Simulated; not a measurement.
## Molecular dynamics of C3H5IN (charge −1) (part 1 of 3)

- system: C3H5IN, charge −1
- method: RKS PBE0/def2-SVP

It belongs to a series of runs on one base structure; here: dynamics from the highest image of the converged band.

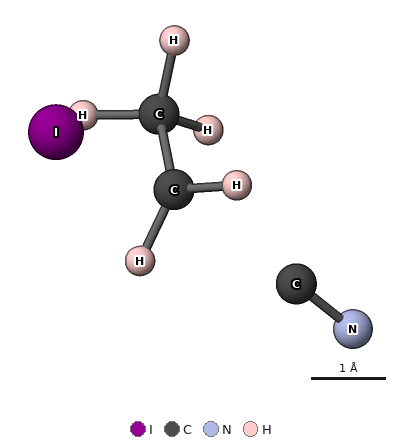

*The starting structure (ball-and-stick view, seen at a tilt).*

Bond lengths as drawn: C–C 1.50 Å, C–H 1.09 to 1.10 Å and C–N 1.17 Å.

Summary

- outcome: finished
- mean temperature over the second half: 1486 K
- trajectory: 131 steps, 65.5 fs
- ensemble: nve
- temperature in the input: 300.0 K
- time step: 0.5 fs
- potential energy (last step): −12775.0005 eV
- mean-field energy (last step): −12775.0005 eV
- largest force (length of the vector) (last step): 6.329 eV/Å
- hardware: 2 threads of Intel Xeon @ 2.50GHz (Skylake/Cascade Lake), 16 GiB of memory available, shared host
- wall time: 11 min (CPU time 21 min)
- peak memory: 0.29 GiB

Notes

So short a trajectory is not equilibrated.

The input
```yaml
crystal:
  periodic: [false, false, false]
  atoms:
    - { symbol: I, position_ang: [0.098075, -2.709199, 1.358899] }
    - { symbol: C, position_ang: [0.315975, -0.543749, 0.088068] }
    - { symbol: C, position_ang: [-0.925027, 0.181993, 0.52352] }
    - { symbol: C, position_ang: [1.126179, 1.223867, -1.392657] }
    - { symbol: "N", position_ang: [1.470337, 2.07548, -2.122031] }
    - { symbol: H, position_ang: [0.352472, -1.037795, -0.877617] }
    - { symbol: H, position_ang: [1.277043, -0.299627, 0.52985] }
    - { symbol: H, position_ang: [-0.941805, 1.172956, 0.04868] }
    - { symbol: H, position_ang: [-0.944951, 0.306569, 1.615687] }
    - { symbol: H, position_ang: [-1.828099, -0.370595, 0.227502] }
total_charge: -1
basis:
  gaussian: { orbitals: def2-SVP }
hamiltonian:
  xc: pbe0
md:
  timestep: 0.5
  n_steps: 131
  ensemble: nve
  temperature: 300.0
  initial_velocities: maxwell_boltzmann
  seed: 11580
```

Command:
```bash
dft run input.yaml --threads 2 --pin off --max-ram 3072MiB --backend cpu --events-out ev --progress --plain --runs-dir out
```

The program's output
```
Engine: dft, x86_64-unknown-linux-gnu
Functional definition: PBE0
  parameter a = 0.25
  parameter kappa = 0.804
  parameter beta = 0.06672455060314922
  exchange = (1 - a)*pbe_x(kappa = kappa, mu = beta*pi^2/3) + a*exact_x
  correlation = pbe_c(beta = beta)
1307 factors; integrals over basis functions are off by at most 3.3e-4 eV
mean field evaluation 1: about -12770.6940 eV, gradient 3.7e1 eV
mean field evaluation 2: about -12763.9046 eV, gradient 6.4e1 eV
mean field evaluation 4: about -12774.1225 eV, gradient 4.4e0 eV
mean field evaluation 8: about -12774.2315 eV, gradient 4.0e-1 eV
mean field evaluation 16: about -12774.2320 eV, gradient 2.6e-5 eV
mean field -12774.23195010 eV, -469.4443654807 hartree, gradient 2.7e-5 eV, S^2 0.000000; 0 other end points of the search recorded, 0 dependent functions left out
the calculation of the forces begins
reference -12774.23197461 eV, -469.4443663817 hartree; 28, 28 occupied and 79, 79 virtual orbitals, 1307 factors
md step     0: t =     0.00 fs  T =   300.0 K  F+E_penalty+E_count = -12774.23195010 eV  E_kin = 0.310224 eV  conserved = -12773.92172610 eV  (29 SCF iters)
these checks for a lower state are left out or cut short: starts, cluster_reference, orbital_swaps, neighbouring_geometries, increment
1307 factors; integrals over basis functions are off by at most 3.8e-4 eV
mean field -12774.21651861 eV, -469.4437983839 hartree, gradient 1.8e-5 eV, S^2 0.000000; 0 other end points of the search recorded, 0 dependent functions left out
the calculation of the forces begins
reference -12774.21654312 eV, -469.4437992846 hartree; 28, 28 occupied and 79, 79 virtual orbitals, 1307 factors
md step     1: t =     0.50 fs  T =   285.5 K  F+E_penalty+E_count = -12774.21651861 eV  E_kin = 0.295224 eV  conserved = -12773.92129420 eV  (33 SCF iters)
[... from here on the SCF iterations and repeated set-up lines of each step are left out, up to the last step ...]
md step     2: t =     1.00 fs  T =   247.9 K  F+E_penalty+E_count = -12774.17676250 eV  E_kin = 0.256314 eV  conserved = -12773.92044807 eV  (33 SCF iters)
md step     3: t =     1.50 fs  T =   199.4 K  F+E_penalty+E_count = -12774.12561765 eV  E_kin = 0.206149 eV  conserved = -12773.91946914 eV  (33 SCF iters)
md step     4: t =     2.00 fs  T =   154.4 K  F+E_penalty+E_count = -12774.07827775 eV  E_kin = 0.159625 eV  conserved = -12773.91865229 eV  (28 SCF iters)
md step     5: t =     2.50 fs  T =   125.0 K  F+E_penalty+E_count = -12774.04751086 eV  E_kin = 0.129282 eV  conserved = -12773.91822882 eV  (26 SCF iters)
md step     6: t =     3.00 fs  T =   117.7 K  F+E_penalty+E_count = -12774.03999477 eV  E_kin = 0.121706 eV  conserved = -12773.91828861 eV  (25 SCF iters)
md step     7: t =     3.50 fs  T =   131.6 K  F+E_penalty+E_count = -12774.05485594 eV  E_kin = 0.136098 eV  conserved = -12773.91875777 eV  (26 SCF iters)
md step     8: t =     4.00 fs  T =   159.8 K  F+E_penalty+E_count = -12774.08474140 eV  E_kin = 0.165282 eV  conserved = -12773.91945940 eV  (25 SCF iters)
md step     9: t =     4.50 fs  T =   191.8 K  F+E_penalty+E_count = -12774.11855366 eV  E_kin = 0.198351 eV  conserved = -12773.92020237 eV  (33 SCF iters)
md step    10: t =     5.00 fs  T =   216.3 K  F+E_penalty+E_count = -12774.14454153 eV  E_kin = 0.223716 eV  conserved = -12773.92082534 eV  (34 SCF iters)
md step    11: t =     5.50 fs  T =   224.2 K  F+E_penalty+E_count = -12774.15302770 eV  E_kin = 0.231844 eV  conserved = -12773.92118358 eV  (33 SCF iters)
md step    12: t =     6.00 fs  T =   210.5 K  F+E_penalty+E_count = -12774.13883767 eV  E_kin = 0.217706 eV  conserved = -12773.92113194 eV  (33 SCF iters)
md step    13: t =     6.50 fs  T =   176.9 K  F+E_penalty+E_count = -12774.10354244 eV  E_kin = 0.182972 eV  conserved = -12773.92056994 eV  (33 SCF iters)
md step    14: t =     7.00 fs  T =   132.7 K  F+E_penalty+E_count = -12774.05675382 eV  E_kin = 0.137189 eV  conserved = -12773.91956478 eV  (34 SCF iters)
md step    15: t =     7.50 fs  T =    93.1 K  F+E_penalty+E_count = -12774.01469054 eV  E_kin = 0.096228 eV  conserved = -12773.91846242 eV  (28 SCF iters)
md step    16: t =     8.00 fs  T =    74.3 K  F+E_penalty+E_count = -12773.99461138 eV  E_kin = 0.076803 eV  conserved = -12773.91780840 eV  (28 SCF iters)
md step    17: t =     8.50 fs  T =    85.6 K  F+E_penalty+E_count = -12774.00655355 eV  E_kin = 0.088541 eV  conserved = -12773.91801284 eV  (27 SCF iters)
md step    18: t =     9.00 fs  T =   124.1 K  F+E_penalty+E_count = -12774.04731390 eV  E_kin = 0.128299 eV  conserved = -12773.91901519 eV  (26 SCF iters)
md step    19: t =     9.50 fs  T =   175.1 K  F+E_penalty+E_count = -12774.10140183 eV  E_kin = 0.181094 eV  conserved = -12773.92030778 eV  (30 SCF iters)
md step    20: t =    10.00 fs  T =   219.8 K  F+E_penalty+E_count = -12774.14861477 eV  E_kin = 0.227318 eV  conserved = -12773.92129685 eV  (33 SCF iters)
md step    21: t =    10.50 fs  T =   243.2 K  F+E_penalty+E_count = -12774.17309533 eV  E_kin = 0.251463 eV  conserved = -12773.92163220 eV  (32 SCF iters)
md step    22: t =    11.00 fs  T =   239.5 K  F+E_penalty+E_count = -12774.16894305 eV  E_kin = 0.247657 eV  conserved = -12773.92128562 eV  (33 SCF iters)
md step    23: t =    11.50 fs  T =   213.2 K  F+E_penalty+E_count = -12774.14093305 eV  E_kin = 0.220472 eV  conserved = -12773.92046066 eV  (34 SCF iters)
md step    24: t =    12.00 fs  T =   176.0 K  F+E_penalty+E_count = -12774.10149105 eV  E_kin = 0.182011 eV  conserved = -12773.91947966 eV  (33 SCF iters)
md step    25: t =    12.50 fs  T =   142.2 K  F+E_penalty+E_count = -12774.06567956 eV  E_kin = 0.147000 eV  conserved = -12773.91867963 eV  (28 SCF iters)
md step    26: t =    13.00 fs  T =   123.4 K  F+E_penalty+E_count = -12774.04591156 eV  E_kin = 0.127610 eV  conserved = -12773.91830157 eV  (26 SCF iters)
md step    27: t =    13.50 fs  T =   125.5 K  F+E_penalty+E_count = -12774.04815248 eV  E_kin = 0.129749 eV  conserved = -12773.91840360 eV  (26 SCF iters)
md step    28: t =    14.00 fs  T =   147.0 K  F+E_penalty+E_count = -12774.07091276 eV  E_kin = 0.152046 eV  conserved = -12773.91886711 eV  (26 SCF iters)
md step    29: t =    14.50 fs  T =   181.3 K  F+E_penalty+E_count = -12774.10695868 eV  E_kin = 0.187464 eV  conserved = -12773.91949462 eV  (27 SCF iters)
md step    30: t =    15.00 fs  T =   218.8 K  F+E_penalty+E_count = -12774.14632927 eV  E_kin = 0.226214 eV  conserved = -12773.92011564 eV  (33 SCF iters)
md step    31: t =    15.50 fs  T =   250.0 K  F+E_penalty+E_count = -12774.17910081 eV  E_kin = 0.258480 eV  conserved = -12773.92062065 eV  (34 SCF iters)
md step    32: t =    16.00 fs  T =   267.3 K  F+E_penalty+E_count = -12774.19730724 eV  E_kin = 0.276378 eV  conserved = -12773.92092889 eV  (33 SCF iters)
md step    33: t =    16.50 fs  T =   266.4 K  F+E_penalty+E_count = -12774.19638502 eV  E_kin = 0.275437 eV  conserved = -12773.92094826 eV  (33 SCF iters)
md step    34: t =    17.00 fs  T =   247.6 K  F+E_penalty+E_count = -12774.17664950 eV  E_kin = 0.256065 eV  conserved = -12773.92058430 eV  (33 SCF iters)
md step    35: t =    17.50 fs  T =   217.3 K  F+E_penalty+E_count = -12774.14457937 eV  E_kin = 0.224751 eV  conserved = -12773.91982849 eV  (33 SCF iters)
md step    36: t =    18.00 fs  T =   187.3 K  F+E_penalty+E_count = -12774.11260478 eV  E_kin = 0.193727 eV  conserved = -12773.91887788 eV  (33 SCF iters)
md step    37: t =    18.50 fs  T =   171.8 K  F+E_penalty+E_count = -12774.09577042 eV  E_kin = 0.177617 eV  conserved = -12773.91815297 eV  (27 SCF iters)
md step    38: t =    19.00 fs  T =   181.0 K  F+E_penalty+E_count = -12774.10525494 eV  E_kin = 0.187164 eV  conserved = -12773.91809130 eV  (27 SCF iters)
md step    39: t =    19.50 fs  T =   215.7 K  F+E_penalty+E_count = -12774.14190616 eV  E_kin = 0.223091 eV  conserved = -12773.91881489 eV  (29 SCF iters)
md step    40: t =    20.00 fs  T =   265.5 K  F+E_penalty+E_count = -12774.19454777 eV  E_kin = 0.274556 eV  conserved = -12773.91999195 eV  (33 SCF iters)
md step    41: t =    20.50 fs  T =   313.2 K  F+E_penalty+E_count = -12774.24497048 eV  E_kin = 0.323916 eV  conserved = -12773.92105475 eV  (34 SCF iters)
md step    42: t =    21.00 fs  T =   343.2 K  F+E_penalty+E_count = -12774.27649909 eV  E_kin = 0.354948 eV  conserved = -12773.92155149 eV  (33 SCF iters)
md step    43: t =    21.50 fs  T =   347.8 K  F+E_penalty+E_count = -12774.28099726 eV  E_kin = 0.359658 eV  conserved = -12773.92133942 eV  (33 SCF iters)
md step    44: t =    22.00 fs  T =   329.5 K  F+E_penalty+E_count = -12774.26126807 eV  E_kin = 0.340696 eV  conserved = -12773.92057180 eV  (33 SCF iters)
md step    45: t =    22.50 fs  T =   299.0 K  F+E_penalty+E_count = -12774.22882882 eV  E_kin = 0.309240 eV  conserved = -12773.91958868 eV  (32 SCF iters)
md step    46: t =    23.00 fs  T =   270.7 K  F+E_penalty+E_count = -12774.19869891 eV  E_kin = 0.279927 eV  conserved = -12773.91877184 eV  (33 SCF iters)
md step    47: t =    23.50 fs  T =   256.4 K  F+E_penalty+E_count = -12774.18349920 eV  E_kin = 0.265113 eV  conserved = -12773.91838633 eV  (33 SCF iters)
md step    48: t =    24.00 fs  T =   261.9 K  F+E_penalty+E_count = -12774.18931281 eV  E_kin = 0.270838 eV  conserved = -12773.91847516 eV  (27 SCF iters)
md step    49: t =    24.50 fs  T =   286.2 K  F+E_penalty+E_count = -12774.21488622 eV  E_kin = 0.296000 eV  conserved = -12773.91888605 eV  (33 SCF iters)
md step    50: t =    25.00 fs  T =   323.4 K  F+E_penalty+E_count = -12774.25381109 eV  E_kin = 0.334405 eV  conserved = -12773.91940586 eV  (33 SCF iters)
md step    51: t =    25.50 fs  T =   365.4 K  F+E_penalty+E_count = -12774.29775787 eV  E_kin = 0.377875 eV  conserved = -12773.91988329 eV  (32 SCF iters)
md step    52: t =    26.00 fs  T =   404.9 K  F+E_penalty+E_count = -12774.33893807 eV  E_kin = 0.418682 eV  conserved = -12773.92025604 eV  (33 SCF iters)
md step    53: t =    26.50 fs  T =   435.9 K  F+E_penalty+E_count = -12774.37130482 eV  E_kin = 0.450807 eV  conserved = -12773.92049816 eV  (33 SCF iters)
md step    54: t =    27.00 fs  T =   455.1 K  F+E_penalty+E_count = -12774.39117164 eV  E_kin = 0.470615 eV  conserved = -12773.92055623 eV  (34 SCF iters)
md step    55: t =    27.50 fs  T =   462.0 K  F+E_penalty+E_count = -12774.39813039 eV  E_kin = 0.477796 eV  conserved = -12773.92033407 eV  (33 SCF iters)
md step    56: t =    28.00 fs  T =   460.9 K  F+E_penalty+E_count = -12774.39641987 eV  E_kin = 0.476656 eV  conserved = -12773.91976367 eV  (33 SCF iters)
md step    57: t =    28.50 fs  T =   461.0 K  F+E_penalty+E_count = -12774.39566988 eV  E_kin = 0.476733 eV  conserved = -12773.91893681 eV  (29 SCF iters)
md step    58: t =    29.00 fs  T =   474.8 K  F+E_penalty+E_count = -12774.40914853 eV  E_kin = 0.490964 eV  conserved = -12773.91818444 eV  (32 SCF iters)
md step    59: t =    29.50 fs  T =   513.1 K  F+E_penalty+E_count = -12774.44857324 eV  E_kin = 0.530626 eV  conserved = -12773.91794703 eV  (32 SCF iters)
md step    60: t =    30.00 fs  T =   579.4 K  F+E_penalty+E_count = -12774.51756302 eV  E_kin = 0.599108 eV  conserved = -12773.91845461 eV  (32 SCF iters)
md step    61: t =    30.50 fs  T =   666.1 K  F+E_penalty+E_count = -12774.60835306 eV  E_kin = 0.688849 eV  conserved = -12773.91950390 eV  (32 SCF iters)
md step    62: t =    31.00 fs  T =   758.5 K  F+E_penalty+E_count = -12774.70489387 eV  E_kin = 0.784317 eV  conserved = -12773.92057676 eV  (32 SCF iters)
md step    63: t =    31.50 fs  T =   840.8 K  F+E_penalty+E_count = -12774.79064077 eV  E_kin = 0.869466 eV  conserved = -12773.92117456 eV  (32 SCF iters)
md step    64: t =    32.00 fs  T =   904.3 K  F+E_penalty+E_count = -12774.85619053 eV  E_kin = 0.935122 eV  conserved = -12773.92106865 eV  (32 SCF iters)
md step    65: t =    32.50 fs  T =   950.2 K  F+E_penalty+E_count = -12774.90291706 eV  E_kin = 0.982560 eV  conserved = -12773.92035716 eV  (32 SCF iters)
md step    66: t =    33.00 fs  T =   988.5 K  F+E_penalty+E_count = -12774.94156237 eV  E_kin = 1.022173 eV  conserved = -12773.91938887 eV  (32 SCF iters)
md step    67: t =    33.50 fs  T =  1033.1 K  F+E_penalty+E_count = -12774.98692049 eV  E_kin = 1.068322 eV  conserved = -12773.91859872 eV  (31 SCF iters)
md step    68: t =    34.00 fs  T =  1095.6 K  F+E_penalty+E_count = -12775.05119924 eV  E_kin = 1.132907 eV  conserved = -12773.91829175 eV  (32 SCF iters)
md step    69: t =    34.50 fs  T =  1180.6 K  F+E_penalty+E_count = -12775.13933024 eV  E_kin = 1.220834 eV  conserved = -12773.91849629 eV  (32 SCF iters)
md step    70: t =    35.00 fs  T =  1285.6 K  F+E_penalty+E_count = -12775.24838448 eV  E_kin = 1.329375 eV  conserved = -12773.91900984 eV  (32 SCF iters)
md step    71: t =    35.50 fs  T =  1403.1 K  F+E_penalty+E_count = -12775.37048403 eV  E_kin = 1.450898 eV  conserved = -12773.91958576 eV  (32 SCF iters)
md step    72: t =    36.00 fs  T =  1524.5 K  F+E_penalty+E_count = -12775.49654882 eV  E_kin = 1.576466 eV  conserved = -12773.92008252 eV  (31 SCF iters)
md step    73: t =    36.50 fs  T =  1642.2 K  F+E_penalty+E_count = -12775.61863872 eV  E_kin = 1.698158 eV  conserved = -12773.92048038 eV  (32 SCF iters)
md step    74: t =    37.00 fs  T =  1750.1 K  F+E_penalty+E_count = -12775.73054027 eV  E_kin = 1.809738 eV  conserved = -12773.92080273 eV  (32 SCF iters)
md step    75: t =    37.50 fs  T =  1843.8 K  F+E_penalty+E_count = -12775.82764951 eV  E_kin = 1.906614 eV  conserved = -12773.92103543 eV  (32 SCF iters)
md step    76: t =    38.00 fs  T =  1920.7 K  F+E_penalty+E_count = -12775.90729177 eV  E_kin = 1.986185 eV  conserved = -12773.92110691 eV  (29 SCF iters)
md step    77: t =    38.50 fs  T =  1981.3 K  F+E_penalty+E_count = -12775.96974505 eV  E_kin = 2.048796 eV  conserved = -12773.92094888 eV  (32 SCF iters)
md step    78: t =    39.00 fs  T =  2029.3 K  F+E_penalty+E_count = -12776.01904449 eV  E_kin = 2.098430 eV  conserved = -12773.92061414 eV  (32 SCF iters)
md step    79: t =    39.50 fs  T =  2071.0 K  F+E_penalty+E_count = -12776.06189312 eV  E_kin = 2.141538 eV  conserved = -12773.92035552 eV  (32 SCF iters)
md step    80: t =    40.00 fs  T =  2111.2 K  F+E_penalty+E_count = -12776.10369504 eV  E_kin = 2.183160 eV  conserved = -12773.92053537 eV  (32 SCF iters)
md step    81: t =    40.50 fs  T =  2148.6 K  F+E_penalty+E_count = -12776.14319127 eV  E_kin = 2.221830 eV  conserved = -12773.92136165 eV  (32 SCF iters)
```
